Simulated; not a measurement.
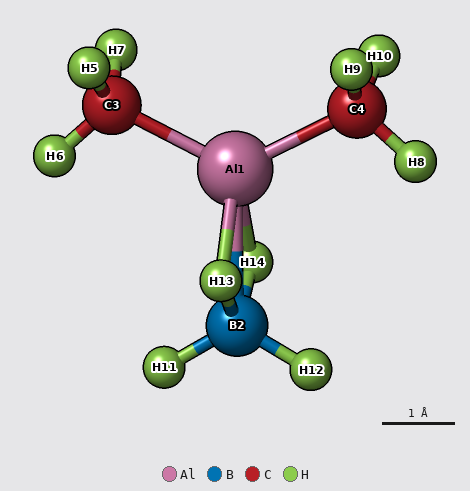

Figure 1. The input geometry of run 1 (ball-and-stick view, seen at a tilt; atoms are numbered from 1 in the order of the input). Sticks mark near contacts.

## What a change does: single-point calculation on C2H10AlB

System: C2H10AlB.
Method of run 1: RKS r2SCAN-D4/def2-TZVP.

The geometry comes from this level: B3LYP-D4/def2-SVP. Text and figures count atoms from 1; the logs count them from 0 in places.

## The input, run 1
```yaml
crystal:
  periodic: [false, false, false]
  atoms:
    - {symbol: Al, position_ang: [0.124649, -0.104052, 0.088185]}
    - {symbol: B, position_ang: [-1.359857, 1.132293, -0.963746]}
    - {symbol: C, position_ang: [-0.292671, -0.581072, 1.933182]}
    - {symbol: C, position_ang: [1.715137, -0.603536, -0.925030]}
    - {symbol: H, position_ang: [-0.350756, -1.676794, 2.057875]}
    - {symbol: H, position_ang: [-1.251596, -0.154804, 2.269293]}
    - {symbol: H, position_ang: [0.492817, -0.228276, 2.624486]}
    - {symbol: H, position_ang: [1.692505, -0.217840, -1.957095]}
    - {symbol: H, position_ang: [1.826882, -1.700929, -0.978370]}
    - {symbol: H, position_ang: [2.631205, -0.218305, -0.443087]}
    - {symbol: H, position_ang: [-2.367246, 1.479443, -0.395701]}
    - {symbol: H, position_ang: [-1.167844, 1.463822, -2.108832]}
    - {symbol: H, position_ang: [-1.327093, -0.151526, -0.929195]}
    - {symbol: H, position_ang: [-0.366112, 1.561577, -0.271965]}
basis:
  gaussian: {orbitals: def2-TZVP, initial_orbitals: start.molden}
hamiltonian: {xc: r2scan, dispersion: d4}
scf: {omitted_lower_state_checks: [starts]}
output: {orbitals: {seedname: orbitals}}
```

Launched with:
```bash
dft run in.yaml --threads 2 --pin off --events-out ev --progress --plain --max-ram 4352MiB
```

Hardware: 2 threads of Arm Neoverse V1, 23 GiB of memory available, shared host.

## Output (run 1)
```
Functional definition: r2SCAN
  parameter k0 = 0.174
  parameter k1 = 0.065
  parameter a1 = 4.9479
  exchange = r2scan_x(k0 = k0, k1 = k1, a1 = a1)
  correlation = r2scan_c
these checks for a lower state are left out or cut short: starts
1228 factors; their error is unknown
mean field evaluation 1: about -9509.5751 eV, gradient 5.4e0 eV
mean field evaluation 2: about -9509.6087 eV, gradient 3.7e-2 eV
mean field evaluation 4: about -9509.5914 eV, gradient 1.6e-4 eV
mean field -9509.59143698 eV, -349.4710394763 hartree, gradient 2.7e-5 eV, S^2 0.000000; 0 other end points of the search recorded, 0 dependent functions left out
reference -9509.59145234 eV, -349.4710400408 hartree; 20, 20 occupied and 170, 170 virtual orbitals, 1228 factors
Total energy: -9509.65101234 eV, -349.4732288306 hartree
Checks for a lower state left out: starts
```

The input of run 2 differs as follows (lines with − go, lines with + come):
```diff
-hamiltonian: {xc: r2scan, dispersion: d4}
+hamiltonian: {xc: pbe0, dispersion: d4}
```

Predict how the results change.

The total energies belong to different models, so their difference says nothing on which is more stable or more accurate. The HOMO goes from −7.05 to −8.07 eV. The LUMO goes from −0.87 to −0.40 eV. On the same kind of shared host run 2 took about 0.63 times as long.

## Output (run 2)
```
Functional definition: PBE0
  parameter a = 0.25
  parameter kappa = 0.804
  parameter beta = 0.06672455060314922
  exchange = (1 - a)*pbe_x(kappa = kappa, mu = beta*pi^2/3) + a*exact_x
  correlation = pbe_c(beta = beta)
these checks for a lower state are left out or cut short: starts
1248 factors; their error is unknown
mean field evaluation 1: about -9503.4115 eV, gradient 8.7e1 eV
mean field evaluation 2: about -9505.2307 eV, gradient 1.9e0 eV
mean field evaluation 4: about -9505.2473 eV, gradient 2.9e-1 eV
mean field evaluation 8: about -9505.2474 eV, gradient 1.8e-5 eV
mean field -9505.24741198 eV, -349.3113995020 hartree, gradient 1.8e-5 eV, S^2 0.000000; 0 other end points of the search recorded, 0 dependent functions left out
reference -9505.24744941 eV, -349.3114008776 hartree; 20, 20 occupied and 170, 170 virtual orbitals, 1248 factors
Total energy: -9505.44102195 eV, -349.3185145375 hartree
Checks for a lower state left out: starts
```

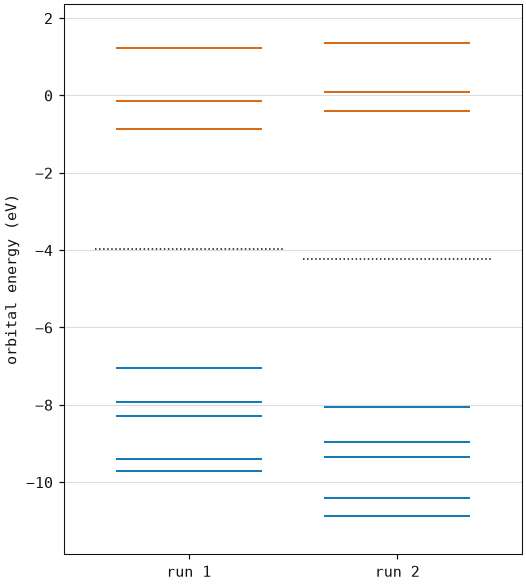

Figure 2. The five highest filled and three lowest empty orbital energies of the two runs; the dotted lines part filled from empty levels. The HOMO–LUMO gap is 6.19 eV in run 1 and 7.67 eV in run 2.

## The two runs side by side

```csv
quantity,run 1,run 2
outcome,converged,converged
total energy (hartree),−349.473229,−349.318515
HOMO (eV),−7.05,−8.07
LUMO (eV),−0.87,−0.40
basis functions,190,190
wall time (shared host),5.5 s,3.5 s
```
